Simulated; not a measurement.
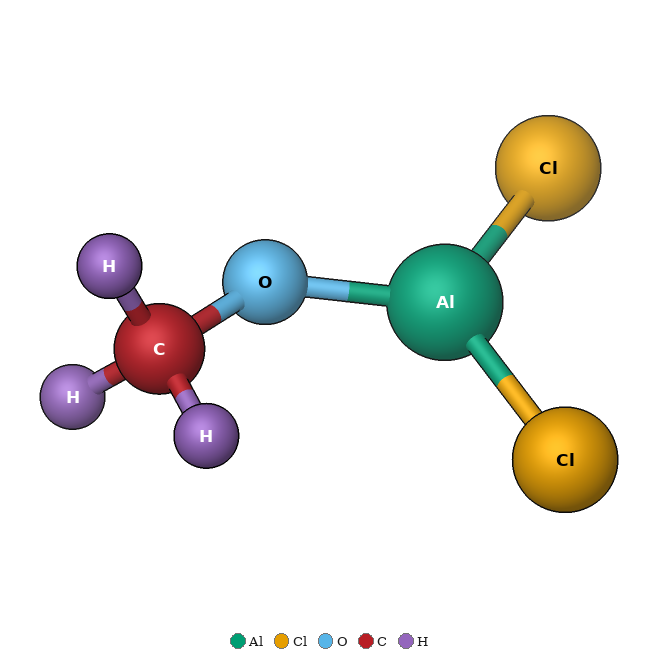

Rendered structure (ball-and-stick style).

The computed structure is the end point of a PBE0-D4/def2-TZVP optimisation.

Which formula does it have?

CH3AlCl2O, 8 atoms: 1 carbon, 3 hydrogen, 1 aluminium, 2 chlorine and 1 oxygen.

How many bonds of each kind are drawn?

3 C–H, 2 Al–Cl, 1 C–O, 1 Al–O. Sticks follow a distance rule.

How many atoms are distinct by symmetry?

7: 1 Al, 1 Cl, 1 O, 1 C, 1 H, 1 Cl, 2 H.

More results for the same structure follow; atom numbers are the same in all pictures, views and colours differ.

**Vibrations**

Harmonic vibrations computed with RKS PBE0-D4/def2-TZVP at a stationary point of the same level.

How many vibrational modes are there, and where do they lie?

18 modes: 85, 86, 101, 145, 236, 244, 420, 622, 775, 1181, 1191, 1234, 1486, 1495, 1501, 3021, 3090, 3100 cm⁻¹.

**Dipole moment**

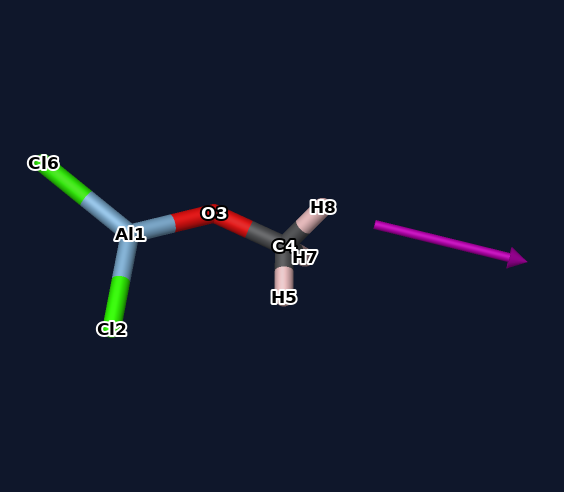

The arrow beside the molecule shows the direction of the dipole moment, from the negative to the positive end (its length means nothing). Method: RKS PBE0-D4/def2-TZVP.

Estimate the dipole moment.

1.74 D; it points from the side of Cl6 to the side of H7, H8 (the outermost atoms at the two ends).

**Charges**

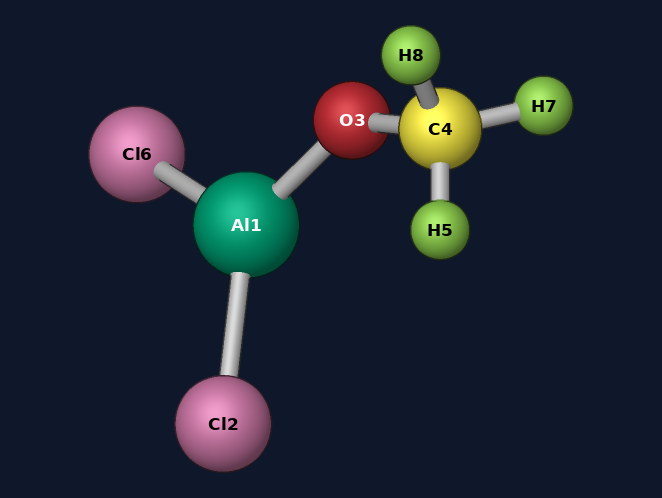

The questions are on Mulliken charges. Properties computed with RKS PBE0-D4/def2-TZVP.

Which atom carries the highest charge (most positive or least negative)?

Al1 (0.60 e).

And the lowest?

O3 (−0.30 e).

Give the Mulliken charges atom by atom.

```json
{"atom": "Al1", "value (e)": "0.60"}
{"atom": "Cl2", "value (e)": "−0.24"}
{"atom": "O3", "value (e)": "−0.30"}
{"atom": "C4", "value (e)": "−0.21"}
{"atom": "H5", "value (e)": "0.12"}
{"atom": "Cl6", "value (e)": "−0.22"}
{"atom": "H7", "value (e)": "0.13"}
{"atom": "H8", "value (e)": "0.13"}
```

Mulliken values depend strongly on the basis set and can even reverse the polarity of a bond.

Wall time of the runs with 8 atoms in the input: PBE0-D4/def2-TZVP, 1.7 min; PBE0-D4/def2-TZVP vibrational analysis, 2 min. They ran on 4 threads of Arm Neoverse V1. Launch command: `dft run in.yaml --threads 4 --pin off --events-out ev --progress --plain --max-ram 9574MiB`. The times give a sense of scale, and aren't a controlled comparison. The hosts were shared, and the program was a development build.
